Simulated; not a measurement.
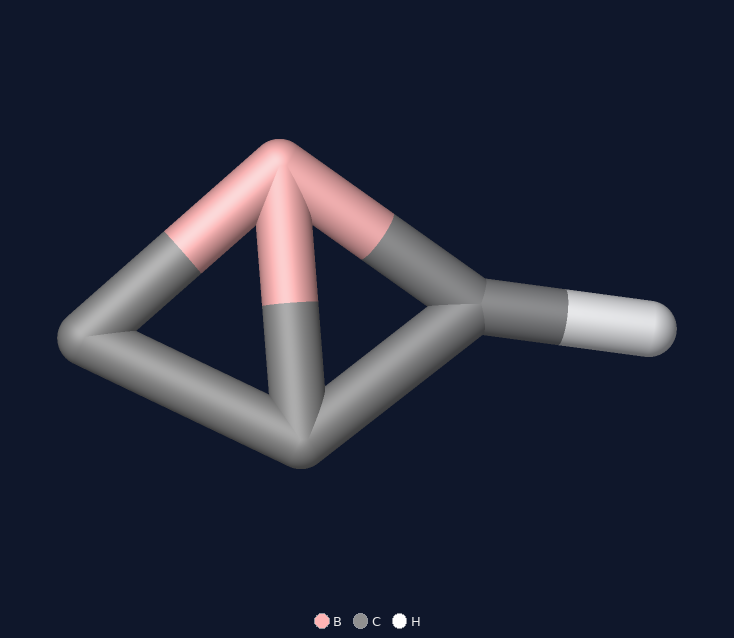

Stick drawing of a structure. Every bond is drawn as one stick, whatever its order.

> Give the formula.

C₃HB, 5 atoms: 3 carbon, 1 hydrogen and 1 boron.

> How many bonds of each kind are drawn?

3 C–B, 2 C–C, 1 C–H. Sticks follow a distance rule.

The parts below concern this one geometry. Atoms keep their numbers from picture to picture. Computed geometry: PBE0-D4/def2-TZVP optimisation. No frequency run is at hand to confirm it as a minimum.

## Geometry

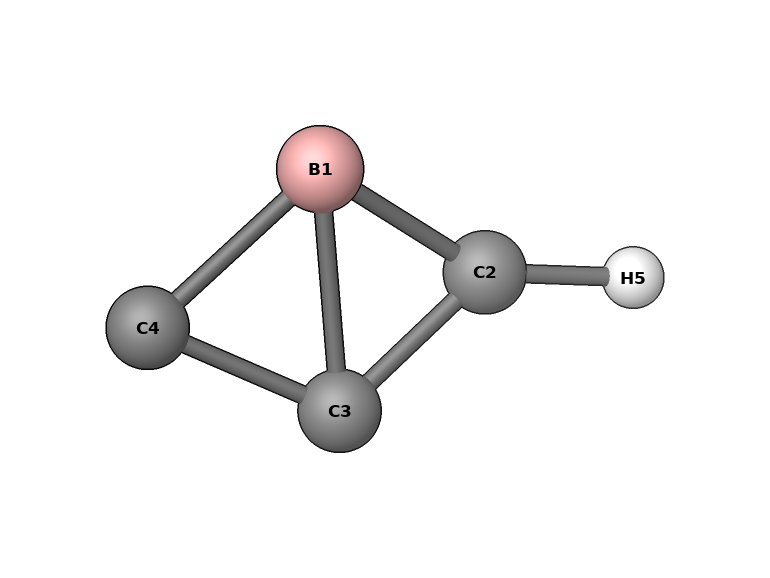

No frequency run is at hand to confirm it as a minimum.

List the bonds and their lengths.

```csv
bond,length (Å)
B1–C2,1.464
B1–C3,1.655
B1–C4,1.557
C2–C3,1.369
C2–H5,1.079
C3–C4,1.437
```

## Dipole moment

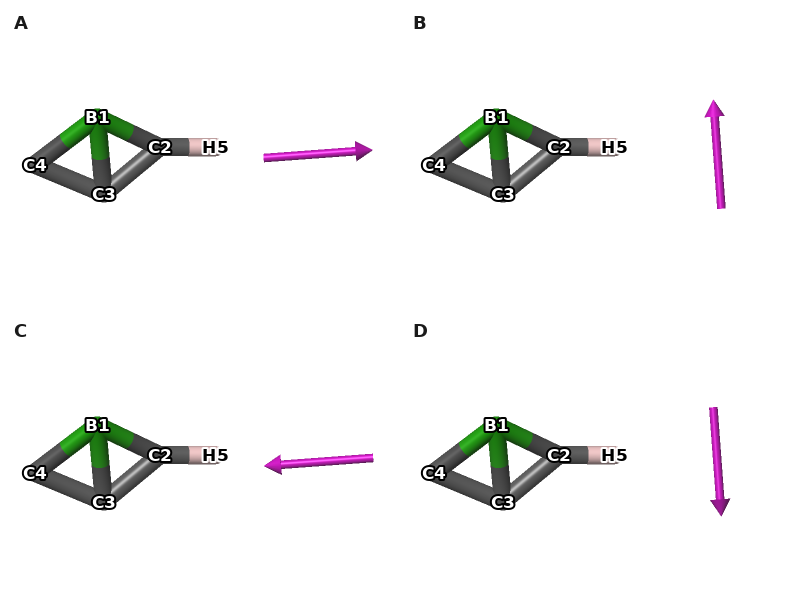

The same molecule four times, each with an arrow. No frequency run is at hand to confirm it as a minimum. Properties computed with RKS PBE0-D4/def2-TZVP.

> Which arrow points along the dipole moment, from the negative to the positive end?

A. The dipole moment is 3.46 D; it points from the side of C4 to the side of H5 (the outermost atoms at the two ends).

## Electronic properties

No frequency run is at hand to confirm it as a minimum. Level of theory: RKS PBE0-D4/def2-TZVPP.

> What is the HOMO energy (Kohn–Sham orbital)?

−6.68 eV.

> What is the LUMO energy (Kohn–Sham orbital)?

−4.31 eV.

## Charges

The questions are on Mulliken charges. No frequency run is at hand to confirm it as a minimum. Level of theory: RKS PBE0-D4/def2-TZVP.

> Which atom carries the highest charge (most positive or least negative)?

H5 (0.20 e).

> And the lowest?

B1 (−0.18 e).

List the Mulliken charges.

```tsv
atom	value (e)
B1	−0.18
C2	0.12
C3	−0.09
C4	−0.05
H5	0.20
```

Mulliken values depend strongly on the basis set and can even reverse the polarity of a bond.

Wall time of the runs with 5 atoms in the input: PBE0-D4/def2-TZVPP, 1.3 s; PBE0-D4/def2-TZVP, 15 s. They ran on 2 threads of Arm Neoverse V1. Launch command: `dft run in.yaml --threads 2 --pin off --events-out ev --progress --plain --max-ram 4352MiB`. This isn't a like-for-like benchmark. The hosts were shared with other jobs. The program was a development build.
